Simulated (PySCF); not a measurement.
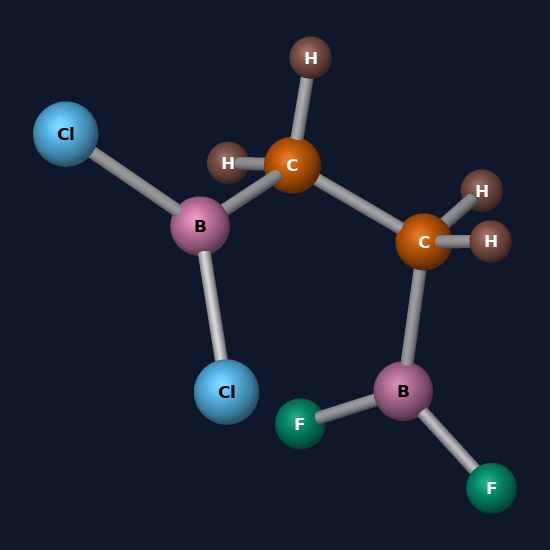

The picture shows a molecular structure as a ball-and-stick model. Every bond is drawn as one stick, whatever its order.

The geometry was computed by an optimisation with PBE0-D3(BJ)/def2-SVP. No frequency run is at hand to confirm it as a minimum.

Identify the structure.

It has 12 atoms: 2 carbon, 4 hydrogen, 2 boron, 2 chlorine and 2 fluorine (C₂H₄B₂Cl₂F₂). SMILES: `FB(F)CCB(Cl)Cl`. It has no ring. This geometry has C1 symmetry. Coordination: 2 B trigonal planar; 2 C tetrahedral.

The parts below concern this one geometry. Atoms keep their numbers from picture to picture.

### Shape

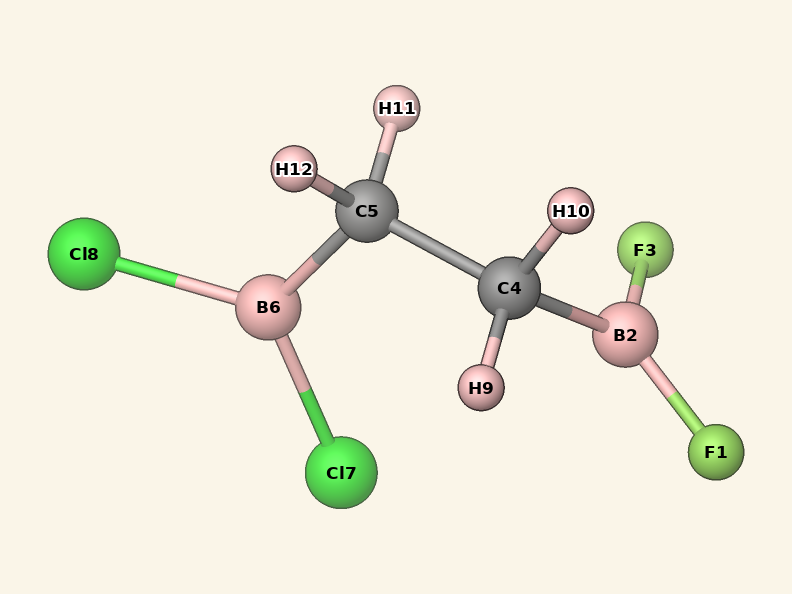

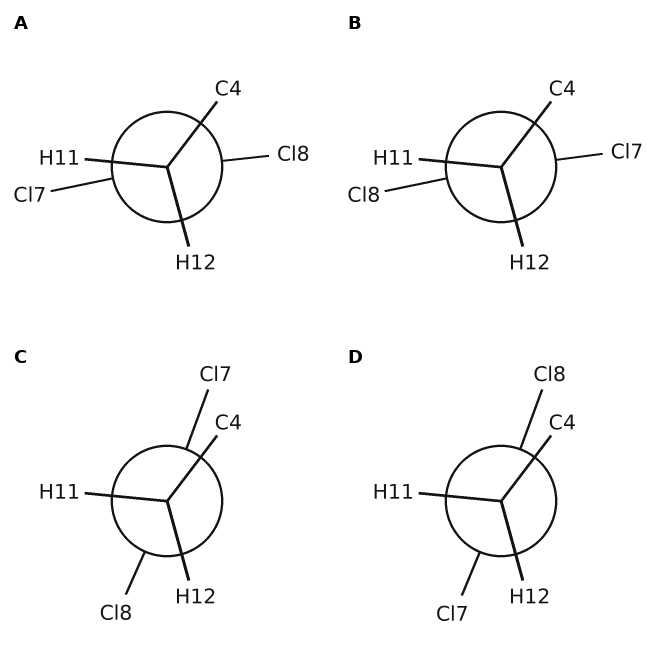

Depth is shown by fading: the farther an atom, the more it takes the colour of the background. Bonds that would overlap in a projection are set slightly apart. No frequency run is at hand to confirm it as a minimum.

Which Newman projection shows the view along C5–B6, with C5 in front?

C. The torsion angle C4–C5–B6–Cl7 is −15°, synperiplanar (eclipsed).

### Bond orders

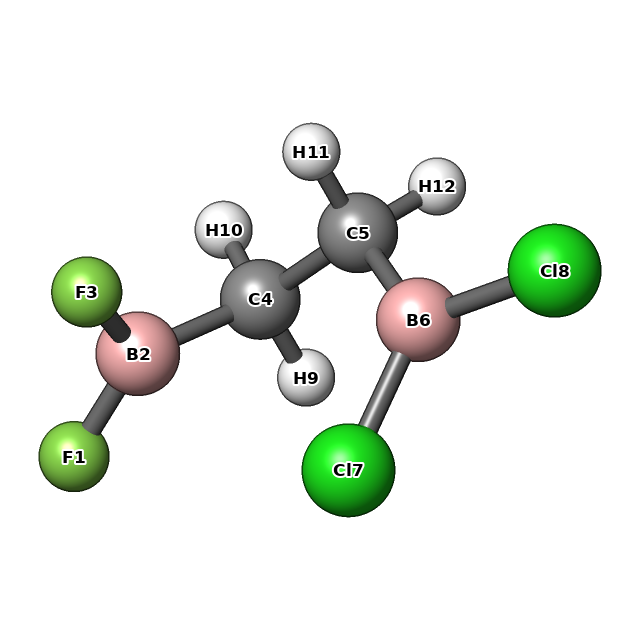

The thickness of each stick grows with its Mayer bond order. No frequency run is at hand to confirm it as a minimum. Level of theory: PBE0/pcSseg-1 (PySCF 2.14.0).

List the Mayer bond orders of F1–B2, B2–F3, B2–C4, C4–C5, C4–H9, C4–H10, C5–B6, C5–H11, C5–H12, B6–Cl7, B6–Cl8.

```
  bond  Mayer order  length (Å)
 F1–B2         1.12       1.322
 B2–F3         1.09       1.325
 B2–C4         0.98       1.566
 C4–C5         1.03       1.529
 C4–H9         0.95       1.101
C4–H10         0.93       1.107
 C5–B6         1.03       1.561
C5–H11         0.91       1.108
C5–H12         0.93       1.103
B6–Cl7         1.13       1.761
B6–Cl8         1.16       1.749
```

### Levels of theory compared

No frequency run is at hand to confirm it as a minimum. Program: PySCF 2.14.0.

Compare HOMO–LUMO gap (eV), dipole (D), HOMO energy (eV) at these levels: KT2/pcSseg-2; PBE0/pcSseg-1; PBE0/pcSseg-1 in cyclohexane (IEF-PCM); PBE0/pcSseg-1 in methanol (IEF-PCM); ωB97X-D/def2-SVPD; ωB97X-D/def2-SVPD in cyclohexane (IEF-PCM).

```json
{"level": "KT2/pcSseg-2", "HOMO–LUMO gap (eV)": "5.41", "dipole (D)": "2.16", "HOMO energy (eV)": "−7.88"}
{"level": "PBE0/pcSseg-1", "HOMO–LUMO gap (eV)": "7.73", "dipole (D)": "2.35", "HOMO energy (eV)": "−9.24"}
{"level": "PBE0/pcSseg-1 in cyclohexane (IEF-PCM)", "HOMO–LUMO gap (eV)": "7.76", "dipole (D)": "2.58", "HOMO energy (eV)": "−9.15"}
{"level": "PBE0/pcSseg-1 in methanol (IEF-PCM)", "HOMO–LUMO gap (eV)": "7.78", "dipole (D)": "2.97", "HOMO energy (eV)": "−9.04"}
{"level": "ωB97X-D/def2-SVPD", "HOMO–LUMO gap (eV)": "11.39", "dipole (D)": "2.30", "HOMO energy (eV)": "−11.09"}
{"level": "ωB97X-D/def2-SVPD in cyclohexane (IEF-PCM)", "HOMO–LUMO gap (eV)": "11.41", "dipole (D)": "2.56", "HOMO energy (eV)": "−11.00"}
```

### Charges

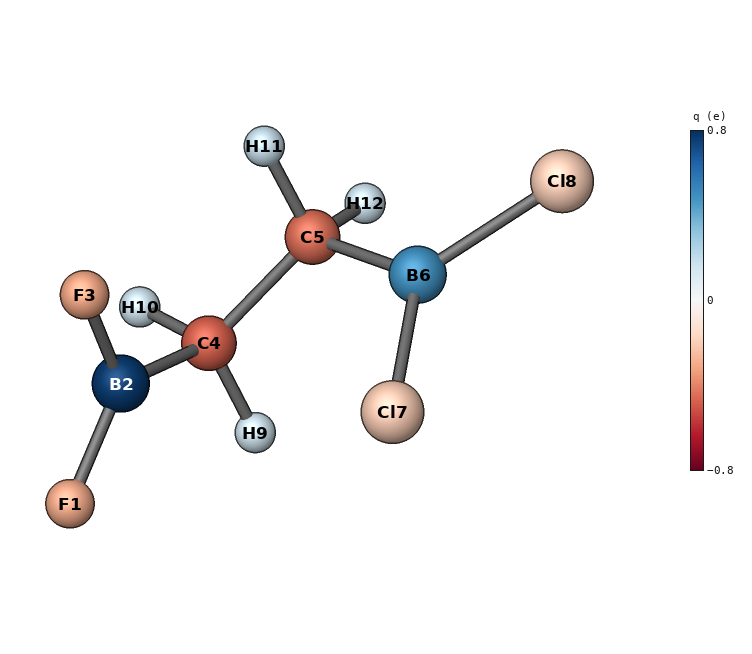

Atoms are coloured by their Mulliken charges. No frequency run is at hand to confirm it as a minimum. Method: PBE0/pcSseg-1 in cyclohexane (IEF-PCM) (PySCF 2.14.0).

List the Mulliken charges.

| atom | value (e) |
| --- | --- |
| F1 | −0.29 |
| B2 | 0.76 |
| F3 | −0.30 |
| C4 | −0.47 |
| C5 | −0.44 |
| B6 | 0.48 |
| Cl7 | −0.20 |
| Cl8 | −0.19 |
| H9 | 0.15 |
| H10 | 0.16 |
| H11 | 0.18 |
| H12 | 0.17 |

Mulliken values depend strongly on the basis set and can even reverse the polarity of a bond.

Wall times with 12 atoms in the input: PBE0/pcSseg-1 NMR shielding (3 runs), 15 to 17 s each; KT2/pcSseg-2 NMR shielding, 71 s; PBE0-D3(BJ)/def2-SVP geometry optimisation, 85 s; TDDFT wB97X-D/def2-SVPD (2 runs), 33 s to 4.1 min each. They ran on one thread of Arm Neoverse V2. Each time covers all that its run computed. The hosts were shared with other jobs.
